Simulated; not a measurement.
# Stack of 2H-MoTe2 under honeycomb BAs, upper layer turned by 180° in a perpendicular field

Wanted: the out-of-plane response of the stack of 2H-MoTe2 under honeycomb BAs, upper layer turned by 180°. A positive field points along +c.

Main program and level: unnamed code; plane-wave DFT, PBE-D3(BJ), built-in PAW.

**1. The starting structure**

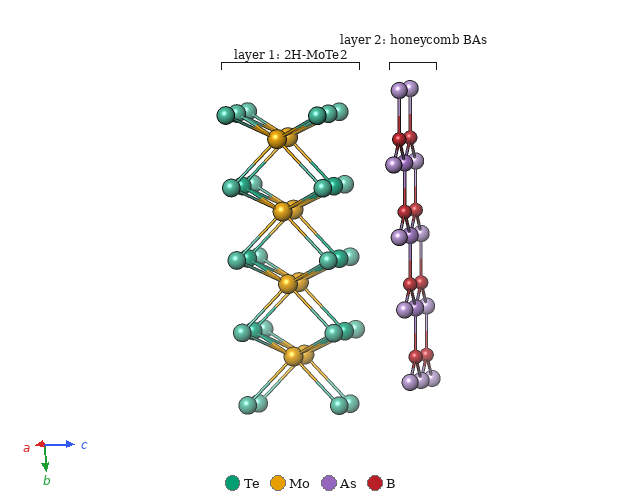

The starting structure, seen from the side, with the c axis across the page (tellurium teal, molybdenum orange, arsenic purple, boron red). 1×3×1 cells are drawn. Some periodic images of atoms are drawn too.

The cell holds 5 atoms: 2 Te, 1 Mo, 1 As and 1 B. Its edges and angles: a = 3.470 Å, b = 3.470 Å, c = 44.824 Å, α = 90.0°, β = 90.0°, γ = 120.0°. Regions: layer 1: 2H-MoTe2, 3 atoms (2 Te and 1 Mo); layer 2: honeycomb BAs, 2 atoms (1 As and 1 B). Vacuum lies along c.

**2. Relaxation**

The starting cell is a guess, so the in-plane lattice and the atoms are relaxed first, with the slab cut off from its images along the normal.

input.yaml

```yaml
crystal:
  lattice:
    - [3.47, 0.0, 0.0]
    - [-1.735, 3.0051081511, 0.0]
    - [0.0, 0.0, 44.8241026316]
  atoms:
    - { symbol: Te, position: [0.3333333333, 0.6666666667, 0.4227636224] }
    - { symbol: Mo, position: [0.0, 0.0, 0.4648626541] }
    - { symbol: Te, position: [0.3333333333, 0.6666666667, 0.5069616857] }
    - { symbol: As, position: [0.6666666667, 0.3333333333, 0.5772363776] }
    - { symbol: B, position: [0.0, 0.0, 0.5772363776] }
  periodic: [true, true, false]
kpoints:
  mp_grid: { grid: [12, 12, 1] }
hamiltonian:
  xc: pbe
  dispersion: d3bj
scf:
  occupations: { method: fermi_dirac, width: 0.05 }
  convergence: { dr2_threshold: 1.0e-09 }
relax:
  f_tol: 0.004
  max_steps: 90
  cell: {}
output:
  write_potential: true
  write_density: true
  volumetric_format: npy
```

The run is started by

```console
$ dft run input.yaml --threads 2 --pin off --max-ram 4096MiB --backend cpu --events-out ev --progress --plain --runs-dir out
```

Numbers of over 12 decimals in the logs are rounded to 6 here.

Log:

```text
Warning: relax.cell: scf.convergence.dr2_threshold = 1e-9 eV is looser than the 1.74565615331e-10 eV advised for a relaxation that steers and ends on the stress (1e-10 eV for each atom of the cell: 5, times the square of relax.cell.stress_2d_tol = 0.05 N/m over 16.9 Å (the atoms' height at the walk's start and 5 Å past either face), 2.954e-2 GPa, over a crystal's default 0.05). What an SCF threshold leaves in a stress goes as its square root, and in the free energy as the threshold itself, and one threshold admits the most on a small cell: [figures from the program's tests cut] Set scf.convergence.dr2_threshold to 1.74565615331e-10 eV or tighter. [rest of the remark cut]
Engine: dft, aarch64-unknown-linux-gnu
Pseudopotentials: kind: paw
Pseudopotential: Te, paw, valence charge 16, recommended cutoff 420 eV (normal), Te.paw
Pseudopotential: Mo, paw, valence charge 14, recommended cutoff 420 eV (normal), Mo.paw
Pseudopotential: As, paw, valence charge 15, recommended cutoff 420 eV (normal), As.paw
Pseudopotential: B, paw, valence charge 3, recommended cutoff 420 eV (normal), B.paw
Functional definition: PBE
  parameter kappa = 0.804
  parameter beta = 0.066725
  exchange = pbe_x(kappa = kappa, mu = beta*pi^2/3)
  correlation = pbe_c(beta = beta)
Crystal: 5 atoms, lattice volume = 467.413 Å³
Basis set: ecut = 420 eV, 9119 PW (Γ), exchange–correlation on 48×48×600 points (8 copies of the dense FFT grid, shifted against one another)
Bands: 39, of which v1, the nominal top of the filled ones, is band 32 counted from 1 (31 counted from 0)
Symmetry: 6 space group operations
Space group: P3m1 (ITA 156), of the structure as read, at distance tolerance 7.8e-5 Å
k-points: 19 of 144 (time reversal used)
Non-local potential: Te, projectors of the file, l = 0: 2, l = 1: 2, l = 2: 2, l = 3: 2
Non-local potential: Mo, projectors of the file, l = 0: 3, l = 1: 2, l = 2: 2, l = 3: 1
Non-local potential: As, projectors of the file, l = 0: 2, l = 1: 2, l = 2: 3, l = 3: 1
Non-local potential: B, projectors of the file, l = 0: 2, l = 1: 2, l = 2: 1
PAW form: soft (Blöchl's): semilocal exchange-correlation on the pseudo side does not see the compensation charge
PAW one-centre angular grid: Te, 590 points (default); XC on 64 Gauss nodes
PAW one-centre angular grid: Mo, 590 points (default); XC on 64 Gauss nodes
PAW one-centre angular grid: As, 590 points (default); XC on 64 Gauss nodes
PAW one-centre angular grid: B, 110 points (default); XC on 64 Gauss nodes
Initial density: superposition of atomic densities (neutral atoms: chi_scale 0, normalization atom), corrected by the library's trained network
Initial wavefunctions: pseudopotential atomic-orbital guess
Functional: x = pbe(κ = 0.804, μ = 0.219515), c = pbe(β = 0.066725)
SCF iter   1: F=—  HF=-23929.671876 eV  |F-HF|=—  |Δ(HF+E_count)|=         —  Δρ=2.68e-3  dr2=4.04e-1  ethr=1.77e-3  ⟨swp⟩=17.1  Hψ=5067  notcnv=0
preconditioner: auto → Resta (q_TF=auto, 1.959 Å⁻¹)  ε∞=2.3  [insulator: Δε(μ)=0.513 eV  Ē_g=7.817 eV  σ=0.050 eV  W_gap=0.99  n_scr=26 (ndim 8)  ℏωp=8.8 eV  f_vac=0.753  D(μ)=0.01/eV (n_scr^D=0)  ε∞_Penn≈2.3  vacuum switching on, ρ_ref=4.4e-3 e/Å³]
SCF iter   2: F=—  HF=-23929.869894 eV  |F-HF|=—  |Δ(HF+E_count)|=   1.98e-1  Δρ=6.51e-3  dr2=6.18e0  ethr=6.32e-4  ⟨swp⟩=4.5  Hψ=1459  notcnv=0  defer=24  recentre
preconditioner: auto → LDOS  [insulator: Δε(μ)=0.161 eV  Ē_g=7.808 eV  σ=0.050 eV  W_gap=0.66  n_scr=26 (ndim 8)  ℏωp=8.8 eV  f_vac=0.752  D(μ)=0.85/eV (n_scr^D=8)  ε∞_Penn≈2.3  β→1.0]
SCF iter   3: F=—  HF=-23929.658911 eV  |F-HF|=—  |Δ(HF+E_count)|=   2.11e-1  Δρ=1.88e-3  dr2=2.10e-1  ethr=6.32e-4  ⟨swp⟩=4.2  Hψ=1362  notcnv=0  defer=26
SCF iter   4: F=—  HF=-23929.648658 eV  |F-HF|=—  |Δ(HF+E_count)|=   1.03e-2  Δρ=9.98e-4  dr2=4.65e-2  ethr=3.28e-4  ⟨swp⟩=2.8  Hψ=1152  notcnv=0  defer=23
SCF iter   5: F=—  HF=-23929.646653 eV  |F-HF|=—  |Δ(HF+E_count)|=   2.00e-3  Δρ=3.43e-4  dr2=9.70e-4  ethr=7.26e-5  ⟨swp⟩=2.7  Hψ=1031  notcnv=0  defer=23
SCF iter   6: F=—  HF=-23929.646649 eV  |F-HF|=—  |Δ(HF+E_count)|=   4.03e-6  Δρ=1.80e-4  dr2=3.74e-4  ethr=1.52e-6  ⟨swp⟩=3.3  Hψ=1257  notcnv=0  defer=23
SCF iter   7: F=—  HF=-23929.646671 eV  |F-HF|=—  |Δ(HF+E_count)|=   2.19e-5  Δρ=5.44e-5  dr2=2.96e-5  ethr=5.84e-7  ⟨swp⟩=3.1  Hψ=1246  notcnv=0  defer=23
SCF iter   8: F=—  HF=-23929.646643 eV  |F-HF|=—  |Δ(HF+E_count)|=   2.71e-5  Δρ=2.04e-5  dr2=1.60e-6  ethr=4.62e-8  ⟨swp⟩=3.0  Hψ=1280  notcnv=0  defer=23
SCF iter   9: F=—  HF=-23929.646616 eV  |F-HF|=—  |Δ(HF+E_count)|=   2.70e-5  Δρ=7.45e-6  dr2=7.19e-7  ethr=2.50e-9  ⟨swp⟩=3.2  Hψ=1573  notcnv=0  defer=23
SCF iter  10: F=—  HF=-23929.646617 eV  |F-HF|=—  |Δ(HF+E_count)|=   1.25e-7  Δρ=2.19e-6  dr2=5.01e-8  ethr=1.12e-9  ⟨swp⟩=2.8  Hψ=1042  notcnv=0  defer=23
SCF iter  11: F=—  HF=-23929.646617 eV  |F-HF|=—  |Δ(HF+E_count)|=   4.49e-8  Δρ=8.55e-7  dr2=5.07e-9  ethr=7.83e-11  ⟨swp⟩=3.4  Hψ=1277  notcnv=0  defer=23
SCF iter  12: F=-23929.646617 eV  HF=-23929.646617 eV  |F-HF|=5.91e-9  |Δ(HF+E_count)|=   2.13e-8  Δρ=2.73e-7  dr2=4.21e-10  ethr=1.56e-12  ⟨swp⟩=13.0  Hψ=5474  notcnv=0
SCF 1 converged in 12 iterations: F = -23929.646617 eV  dr2 = 4.21e-10
  greatest PAW one-centre occupation: 0.999 electrons in one spin orbital (limit 2), on the As atom at site 3 (counted from 0), in its partial waves of l = 2
relax step   1: F+E_penalty+E_count = -23929.64661668 eV  Δ(F+E_penalty+E_count) = +0.000e0 eV  max|allowed force component| = 8.766e-1 eV/Å  Δτ_max = 0.0000 Å  P = -4.515 N/m  Ω = 467.413 Å³  fix = [c, alpha, beta]  reactions: c -0.000 N/m  (12 SCF iters, accepted)
Crystal: 5 atoms, lattice volume = 460.823 Å³
Basis set: ecut = 420 eV, 8933 PW (Γ), exchange–correlation on 48×48×600 points (8 copies of the dense FFT grid, shifted against one another)
Initial density: handed on by an earlier stage of this run
Initial wavefunctions: those handed on with the density
iter 1 solved again at ethr=3.57e-4 eV; its pass at ethr=3.10e-3 eV (dr2=2.28e-1 eV) is discarded
SCF iter   1: F=—  HF=-23929.606611 eV  |F-HF|=—  |Δ(HF+E_count)|=         —  Δρ=5.35e-3  dr2=2.35e-1  ethr=3.57e-4  ⟨swp⟩=2.9  Hψ=5285  notcnv=0
preconditioner: auto → Resta (q_TF=auto, 1.963 Å⁻¹)  ε∞=2.2  [insulator: Δε(μ)=0.443 eV  Ē_g=8.158 eV  σ=0.050 eV  W_gap=0.98  n_scr=28 (ndim 8)  ℏωp=8.8 eV  f_vac=0.753  D(μ)=0.01/eV (n_scr^D=0)  ε∞_Penn≈2.2  vacuum switching on, ρ_ref=4.8e-3 e/Å³]
SCF iter   2: F=—  HF=-23929.625465 eV  |F-HF|=—  |Δ(HF+E_count)|=   1.89e-2  Δρ=5.43e-3  dr2=5.30e-1  ethr=3.57e-4  ⟨swp⟩=4.6  Hψ=1502  notcnv=0
[...]
SCF iter   4: F=—  HF=-23929.735399 eV  |F-HF|=—  |Δ(HF+E_count)|=   5.87e-3  Δρ=4.47e-4  dr2=1.39e-3  ethr=9.68e-5  ⟨swp⟩=2.6  Hψ=1041  notcnv=0  defer=22
SCF iter   5: F=—  HF=-23929.735364 eV  |F-HF|=—  |Δ(HF+E_count)|=   3.58e-5  Δρ=1.57e-4  dr2=3.92e-4  ethr=2.17e-6  ⟨swp⟩=3.5  Hψ=1314  notcnv=0  defer=22
SCF iter   6: F=—  HF=-23929.735340 eV  |F-HF|=—  |Δ(HF+E_count)|=   2.36e-5  Δρ=6.57e-5  dr2=1.03e-5  ethr=6.12e-7  ⟨swp⟩=2.9  Hψ=1079  notcnv=0  defer=22
SCF iter   7: F=—  HF=-23929.735369 eV  |F-HF|=—  |Δ(HF+E_count)|=   2.87e-5  Δρ=1.73e-5  dr2=1.91e-6  ethr=1.60e-8  ⟨swp⟩=3.7  Hψ=1487  notcnv=0  defer=22
SCF iter   8: F=—  HF=-23929.735341 eV  |F-HF|=—  |Δ(HF+E_count)|=   2.79e-5  Δρ=5.68e-6  dr2=7.37e-8  ethr=2.99e-9  ⟨swp⟩=3.2  Hψ=1213  notcnv=0  defer=22
SCF iter   9: F=—  HF=-23929.735341 eV  |F-HF|=—  |Δ(HF+E_count)|=   8.15e-8  Δρ=1.70e-6  dr2=9.03e-9  ethr=1.15e-10  ⟨swp⟩=3.4  Hψ=1554  notcnv=0  defer=22
SCF iter  10: F=-23929.735341 eV  HF=-23929.735341 eV  |F-HF|=3.78e-9  |Δ(HF+E_count)|=   1.64e-8  Δρ=4.63e-7  dr2=8.06e-10  ethr=1.56e-12  ⟨swp⟩=11.2  Hψ=6570  notcnv=0
SCF 3 converged in 10 iterations: F = -23929.735341 eV  dr2 = 8.06e-10
relax step   3: F+E_penalty+E_count = -23929.73534089 eV  Δ(F+E_penalty+E_count) = -8.872e-2 eV  max|allowed force component| = 1.643e-1 eV/Å  Δτ_max = 0.0947 Å  P = -0.447 N/m  Ω = 456.473 Å³  energy of the carried Pulay correction = +7.385e-4 eV  fix = [c, alpha, beta]  reactions: c -0.000 N/m  (10 SCF iters, accepted)
[...]
relax step   4: F+E_penalty+E_count = -23929.73800459 eV  Δ(F+E_penalty+E_count) = -2.664e-3 eV  max|allowed force component| = 8.823e-2 eV/Å  Δτ_max = 0.0975 Å  P = -0.408 N/m  Ω = 456.559 Å³  energy of the carried Pulay correction = +7.326e-4 eV  fix = [c, alpha, beta]  reactions: c -0.000 N/m  (10 SCF iters, accepted)
[...]
relax step   5: F+E_penalty+E_count = -23929.73931553 eV  Δ(F+E_penalty+E_count) = -1.311e-3 eV  max|allowed force component| = 9.442e-2 eV/Å  Δτ_max = 0.0468 Å  P = +0.454 N/m  Ω = 454.914 Å³  energy of the carried Pulay correction = +8.452e-4 eV  fix = [c, alpha, beta]  reactions: c +0.000 N/m  (10 SCF iters, accepted)
[...]
relax step   6: F+E_penalty+E_count = -23929.74014084 eV  Δ(F+E_penalty+E_count) = -8.253e-4 eV  max|allowed force component| = 2.410e-3 eV/Å  Δτ_max = 0.0079 Å  P = +0.008 N/m  Ω = 455.743 Å³  energy of the carried Pulay correction = +7.884e-4 eV  fix = [c, alpha, beta]  reactions: c +0.000 N/m  (9 SCF iters, accepted)
Initial wavefunctions: pseudopotential atomic-orbital guess (no wavefunctions were taken with the density)
iter 1 solved again at ethr=1.52e-6 eV; its pass at ethr=3.10e-3 eV (dr2=9.75e-4 eV) is discarded
SCF iter   1: F=—  HF=-23929.739514 eV  |F-HF|=—  |Δ(HF+E_count)|=         —  Δρ=1.77e-5  dr2=1.95e-7  ethr=1.52e-6  ⟨swp⟩=6.4  Hψ=7872  notcnv=0
eigensolver tolerance schedule: the retry pair's looser diagonalisation over-reported the residual by 5001.75 of it (diagonalisation noise at an unbounded share of the residual, at the tolerance the schedule requests for it); recorded, not acted on — ethr = c·dr2/N_el stays at c = 1.0e-1
preconditioner: auto → LDOS  [insulator: Δε(μ)=0.268 eV  Ē_g=8.033 eV  σ=0.050 eV  W_gap=0.87  n_scr=28 (ndim 8)  ℏωp=8.9 eV  f_vac=0.748  D(μ)=0.08/eV (n_scr^D=2)  ε∞_Penn≈2.2  β→1.0]
SCF iter   2: F=—  HF=-23929.739391 eV  |F-HF|=—  |Δ(HF+E_count)|=   1.23e-4  Δρ=4.58e-6  dr2=7.89e-8  ethr=3.05e-10  ⟨swp⟩=5.2  Hψ=2412  notcnv=0
SCF iter   3: F=—  HF=-23929.739391 eV  |F-HF|=—  |Δ(HF+E_count)|=   5.77e-8  Δρ=2.34e-6  dr2=6.14e-8  ethr=1.23e-10  ⟨swp⟩=3.0  Hψ=1551  notcnv=0
SCF iter   4: F=—  HF=-23929.739391 eV  |F-HF|=—  |Δ(HF+E_count)|=   7.27e-9  Δρ=1.08e-6  dr2=1.93e-8  ethr=9.59e-11  ⟨swp⟩=3.4  Hψ=1363  notcnv=0
SCF iter   5: F=—  HF=-23929.739391 eV  |F-HF|=—  |Δ(HF+E_count)|=  6.77e-10  Δρ=2.95e-7  dr2=1.02e-9  ethr=1.56e-12  ⟨swp⟩=17.0  Hψ=6936  notcnv=0
SCF iter   6: F=-23929.739391 eV  HF=-23929.739391 eV  |F-HF|=1.13e-10  |Δ(HF+E_count)|=  2.51e-10  Δρ=1.06e-7  dr2=1.78e-10  ethr=1.56e-12  ⟨swp⟩=9.9  Hψ=4217  notcnv=0
SCF 7 converged in 6 iterations: F = -23929.739391 eV  dr2 = 1.78e-10
relax step   7: F+E_penalty+E_count = -23929.73939060 eV  Δ(F+E_penalty+E_count) = +7.502e-4 eV  max|allowed force component| = 2.339e-3 eV/Å  Δτ_max = 0.0000 Å  P = +0.004 N/m  Ω = 455.743 Å³  fix = [c, alpha, beta]  reactions: c +0.000 N/m  stress off target by 3.60e-3 N/m on what of the cell is left free  SCF on the basis re-selected at this cell (its energy is not comparable with the rows above)  (6 SCF iters)
basis re-selected at this cell: Δ(F+E_penalty+E_count) = +7.502e-4 eV, ΔP = -0.004 N/m vs the last step (what re-selecting the basis moved, of the pressure what is left beyond the Pulay correction that the steps carried, after the strain that the cell walked since its last selection, with what the two solves' SCF thresholds leave and, on support functions, any second-order correction that the steps lacked; it is no m [...]
SCF converged after 6 iterations
Free energy (F): -23929.739391 eV
Harris-Foulkes:  -23929.739391 eV  (|F-HF|=1.13e-10)
Internal energy: -23929.738453 eV  (E = F + TS)
E sigma→0 (E₀):  -23929.738922 eV
Entropy (-TS):   -0.000937 eV (-0.187 meV/atom)
Fermi energy:    -4.478645 eV
--- Per-component energies (eV) ---
  E_band       = -1851.447494
  E_kinetic    = 954.563895
  E_local      = -299107.118510  (includes V_loc(G=0)·N_el)
  E_nonlocal   = -1133.868639
  E_hartree    = 149333.741735
  E_xc         = -543.021940
  E_vxc        = -554.325416  (∫ρ·V_xc dr)
  E_paw        = -14442.221696  (= ΣΔE_a)
  E_vpaw       = -678.180754  (= ΣTr[D̂ρ^β])
  E_aug_tail   = -0.000301  (compensation charges beyond the density's cutoff)
  E_ewald      = 141010.000891
  E_disp       = -1.813889  (pairwise vdW)
  E_smearing   = -0.000937  (= −TS)
  E_closure    = -0.000000  (closes the sum)
  Σ components = -23929.739391   (vs F -23929.739391, Δ=0.00e0)
--- Forces (eV/Å), atoms counted from 1 ---
  atom   1  Te     0.00000000    -0.00000000     0.00180854
  atom   2  Mo    -0.00000000     0.00000000     0.00035208
  atom   3  Te     0.00000000    -0.00000000    -0.00233931
  atom   4  As     0.00000000    -0.00000000     0.00076520
  atom   5  B      0.00000000     0.00000000    -0.00058652
  max |Σ_I F_I| component: 5.49e-9 eV/Å
--- 2D stress c σ (N/m, compression-positive) ---
        0.003603       0.000000       0.000000
        0.000000       0.003603       0.000000
        0.000000       0.000000       0.000000
  P = ½ c Tr σ = 0.0036 N/m
--- Band table (eV; the first three rows and the last of 19) ---
  k-point 0: bands = [... 28 lower, -6.1835, -5.4282, -5.3942, -5.3942, -1.7851, -1.2880, -1.2880, -1.0317, ... 3 higher]
  k-point 1: bands = [... 28 lower, -6.0930, -5.5311, -5.4528, -5.3340, -1.7638, -1.6791, -1.4956, -1.2711, ... 3 higher]
  k-point 2: bands = [... 28 lower, -5.8688, -5.8380, -5.5612, -5.4187, -2.6873, -2.3564, -1.7945, -1.6368, ... 3 higher]
  k-point 18: bands = [... 28 lower, -7.6626, -6.6909, -5.3185, -4.6237, -4.3553, -3.3030, -2.9678, -2.0397, ... 3 higher]
  the weakly bound empty levels are not read free of the cell's end (no_gap_told)
--- Relaxed structure (6 steps of the walk, 5 accepted, 1 SCFs on fresh bases) ---
  F+E_penalty+E_count = -23929.73939060 eV   max|allowed force component| = 2.339e-3 eV/Å   (the final SCF, on the basis selected at the relaxed cell)
  cell:  # Å, volume = 455.7434 Å³
    - [3.426408, 0.0, 0]
    - [-1.713204, 2.967356, 0]
    - [0, 0, 44.8241026316]
  atoms:
    - { symbol: Te, position: [0.333333, 0.666667, 0.421581] }
    - { symbol: Mo, position: [-1.679048878757735e-17, -2.3684757860264064e-17, 0.462784] }
    - { symbol: Te, position: [0.333333, 0.666667, 0.503999] }
    - { symbol: As, position: [0.666667, 0.333333, 0.579749] }
    - { symbol: B, position: [-1.1254555646119377e-17, -2.3684757860264015e-17, 0.580948] }
```

It took 2 min on 2 threads of Arm Neoverse V2, shared host; peak memory 0.8 GiB; 4 min of CPU time.

The steps of the relaxation:

```
step  energy less that of the first step (eV)  largest force component (eV/Å)  volume (Å³)
   1                                   0.0000                          0.8766       467.41
   2                                   0.0740                          1.6294       460.82
   3                                  -0.0887                          0.1643       456.47
   4                                  -0.0914                          0.0882       456.56
   5                                  -0.0927                          0.0944       454.91
   6                                  -0.0935                          0.0024       455.74
  7*                                  -0.0928                          0.0023       455.74
```

Relaxation steps marked * repeat the geometry before them on a plane-wave basis chosen anew for their cell, so energy and pressure can jump there. Relaxation step 2 was tried and not accepted.

The run keeps the 6 symmetry operations that it works with, so distortions that break them were not tested.

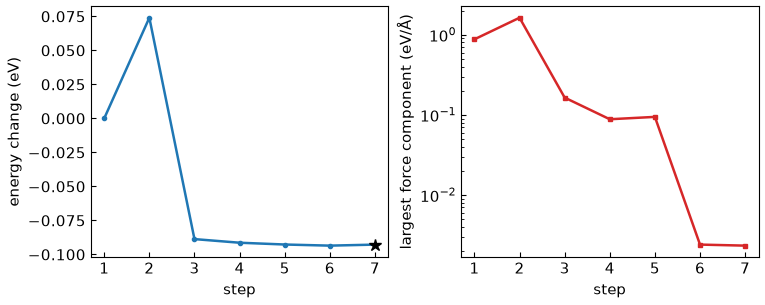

Energy and largest force along the relaxation. Stars mark steps on a basis chosen anew.

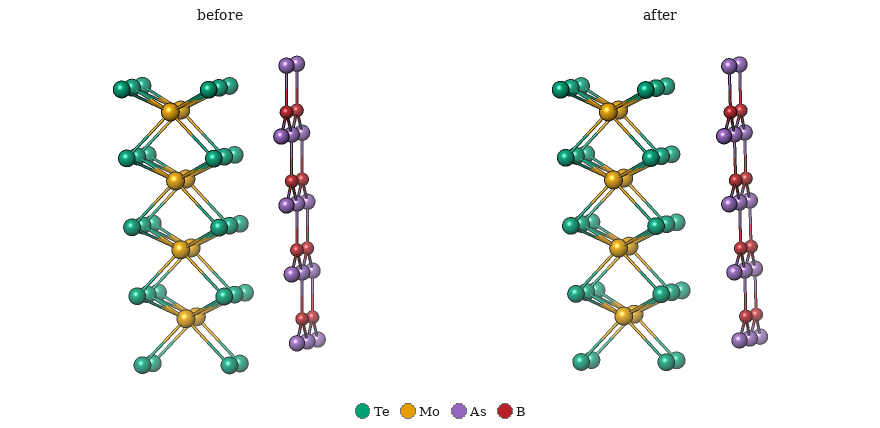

The structure before and after the relaxation, drawn at the same scale.

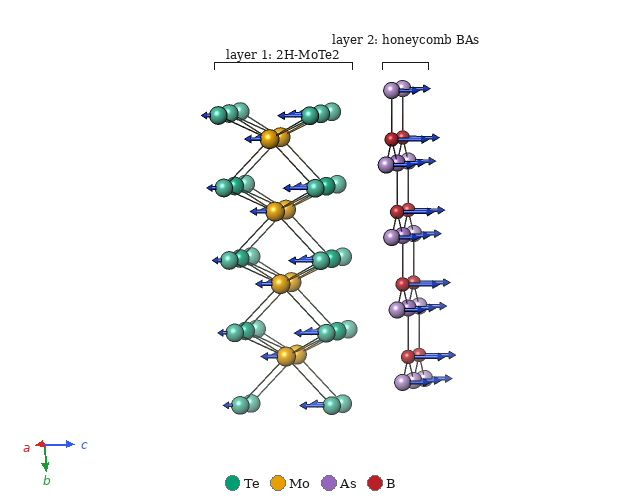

Displacements in the relaxation, exaggerated, measured against the changing cell; the longest in the cell stands for 0.17 Å. 1×3×1 cells are drawn. Some periodic images of atoms are drawn too.

```
cell as run  before  after  change
      a (Å)   3.470  3.426  -1.3 %
      b (Å)   3.470  3.426  -1.3 %
```

The atoms that moved most (Å, along periodic axes as changes of fractional coordinates times the final cell, across vacuum about the mean position):

```
atom     dx     dy      dz  length
  B5  0.000  0.000   0.166   0.166
 Te3  0.000  0.000  -0.133   0.133
 As4  0.000  0.000   0.113   0.113
 Mo2  0.000  0.000  -0.093   0.093
 Te1  0.000  0.000  -0.053   0.053
```

Final coordinates:

```xyz
5
Lattice="3.4264 0.0000 0.0000 -1.7132 2.9674 0.0000 0.0000 0.0000 44.8241" Properties=species:S:1:pos:R:3
Te    0.0000    1.9782   18.8970
Mo    0.0000    0.0000   20.7439
Te    0.0000    1.9782   22.5913
As    1.7132    0.9891   25.9867
B     0.0000    0.0000   26.0405
```

This step gave:

```
energy at zero smearing : -23929.7389 eV
```

The lattice constant a goes from 3.470 to 3.426 Å.

[end of part 1 of 2]

[Logs are printed without paths, hosts, clocks, repeated set-up lines and the standing remarks that a program may print on its own settings, such as how far it seeks lower states.]

[Hosts, paths, dates, database ids (printed as entryN), source tags and the programs' standing remarks are cut or masked in the printed files.]

[Maps of the electrostatic potential energy from the program leave out the sawtooth potential of an applied field or a dipole correction, so their vacuum need not be flat; planar profiles and work functions include it.]
